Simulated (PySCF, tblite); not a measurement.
# C₇H₇F₃O₂: geometry, infrared bands and NMR shifts

Wanted: the infrared bands and NMR shifts of C₇H₇F₃O₂ (`O=C1C=C[C@H](OC(F)(F)F)CC1`), by calculation.

Programs: tblite 0.8.0 and PySCF 2.14.0, with density-fitted response routines of our own. Each step states its level of theory. These are calculated values for one molecule in the gas phase, unless marked as measured. Atoms are numbered from 0 throughout.

**1. The starting structure**

19 atoms, charge 0, multiplicity 1; geometry from: force field or distance geometry start.

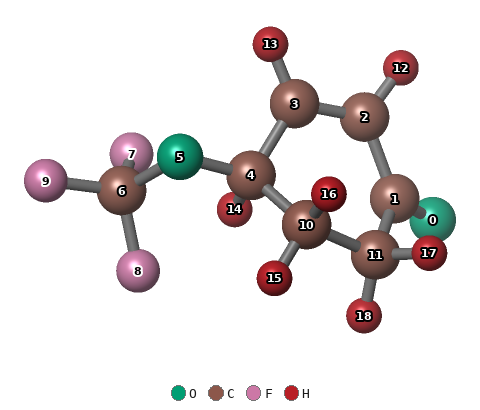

As it starts; oxygen teal, carbon brown, fluorine pink, hydrogen red, atoms numbered.

**2. Optimising the geometry with GFN2-xTB**

The job: settings as JSON, then the geometry in Å.

```
{"job": {"kind": "relax", "xc": "GFN2-xTB", "basis": "xTB"}, "charge": 0, "multiplicity": 1}
O     -2.543300     0.211100     1.989500
C     -1.907400     0.199300     0.911700
C     -1.385100     1.450200     0.348100
C     -0.209000     1.447600    -0.285900
C      0.504900     0.137600    -0.327600
O      1.698500     0.203400    -1.025300
C      2.685200    -0.060700    -0.051000
F      2.536800     0.936700     0.901600
F      2.392600    -1.275100     0.559400
F      3.958000    -0.083500    -0.563100
C     -0.447600    -0.901800    -0.800400
C     -1.607500    -1.075500     0.174900
H     -1.983600     2.370300     0.438500
H      0.206800     2.346500    -0.719200
H      0.783400    -0.092900     0.733400
H      0.077700    -1.895000    -0.866000
H     -0.826900    -0.723600    -1.827600
H     -2.521300    -1.258600    -0.442600
H     -1.422200    -1.926700     0.844000
```

Launch:

```
$ OMP_NUM_THREADS=1 python probes_run.py task.json out
```

The driver reads the jobs from task.json and runs them one after another.

**Question.** This job is followed by: GFN2-xTB harmonic vibrations, gas phase; GIAO PBE0/pcSseg-1 NMR shielding, non-relativistic, gas phase. What will the session give for the following? strongest single infrared mode (GFN2-xTB); zero-point energy (GFN2-xTB); ¹³C shifts against TMS (PBE0/pcSseg-1); ¹H shifts against TMS (PBE0/pcSseg-1); ¹⁷O shifts against H2O (PBE0/pcSseg-1); ¹⁹F shifts against CFCl3 (PBE0/pcSseg-1, means over atoms taken as alike).

The runs gave:

```
                                                                 quantity                                             value
                                strongest single infrared mode (GFN2-xTB)                             1239 cm⁻¹, 718 km/mol
                                             zero-point energy (GFN2-xTB)                                     82.5 kcal/mol
                                   ¹³C shifts against TMS (PBE0/pcSseg-1)  199.0, 157.6, 137.5, 131.2, 78.9, 39.5, 35.1 ppm
                                    ¹H shifts against TMS (PBE0/pcSseg-1)      7.32, 6.20, 5.13, 2.60, 2.42, 2.37, 2.28 ppm
                                   ¹⁷O shifts against H2O (PBE0/pcSseg-1)                                  689.2, 134.4 ppm
¹⁹F shifts against CFCl3 (PBE0/pcSseg-1, means over atoms taken as alike)                                         -74.4 ppm
```

Relaxing lowered the energy by 1.195 eV in 96 steps; the close pair that moved most is O5–C6, from 1.412 to 1.312 Å. The lowest mode is imaginary (28i cm⁻¹), so the xTB geometry is not a minimum. The strongest single mode, at 1239 cm⁻¹, moves mainly C6. GFN2-xTB is a fitted tight-binding method: band positions and strengths are rough. Its intensities can rank the bands wrongly. C1 (ketone carbonyl carbon) lies farthest downfield among carbon, at 199.0 ppm; the double bond to the heteroatom, with no lone-pair donor beside it, deshields it most. The most deshielded hydrogen is H13 (hydrogen on a β carbon of a C=C–C=O unit), at 7.32 ppm: olefinic region. At PBE0/pcSseg-1: The widest tensor belongs to O0: span 1338 ppm, with a paramagnetic part of -748 ppm.

Wall times with 19 atoms in the input: PBE0/pcSseg-1 NMR shielding in PySCF, 57 s, on one thread of Arm Neoverse V1. The hosts were shared with other jobs.
